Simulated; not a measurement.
# 46B₂O₃–32SiO₂–11MgO–11CaO (mol %) glass: a cell of the computed structure

A 46B₂O₃–32SiO₂–11MgO–11CaO (mol %) glass at 2.41 g/cm³. 137 atoms were held at 3000 K as a melt, then quenched to 300 K at 300 K/ps, with Guillot and Sator's pair potential (2007) with the boron terms of Wang and co-workers (2018). After that cell and atoms were relaxed with r²SCAN. The frame is the periodic cell; solids at its faces reach over the edge.

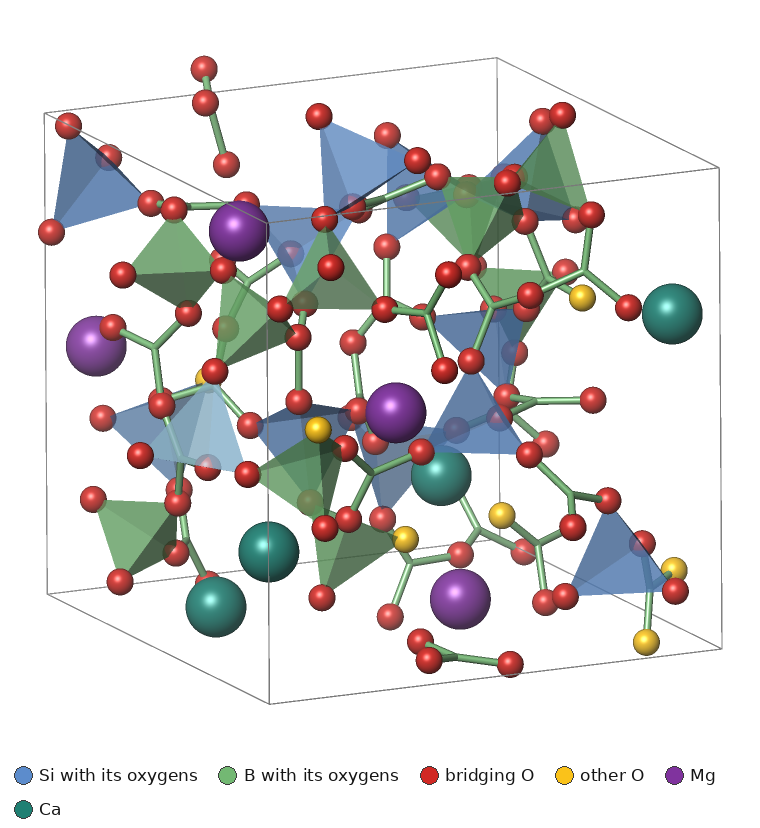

Each solid has a Si or B atom inside and that atom's oxygens at its corners; atoms with fewer than four oxygens are drawn with sticks. 76 of the 83 oxygens (red) bridge: they belong to two or more such atoms. The other 7 (yellow) don't. Neighbouring groups share one corner each, never an edge.

Measured cost: 17 min on 4 threads of Intel Xeon Platinum 8488C (Sapphire Rapids), shared host (cell relaxation, r2SCAN, Ca4Mg4Si12B34O83, 137 atoms, k-mesh 1×1×1, cutoff 500 eV).
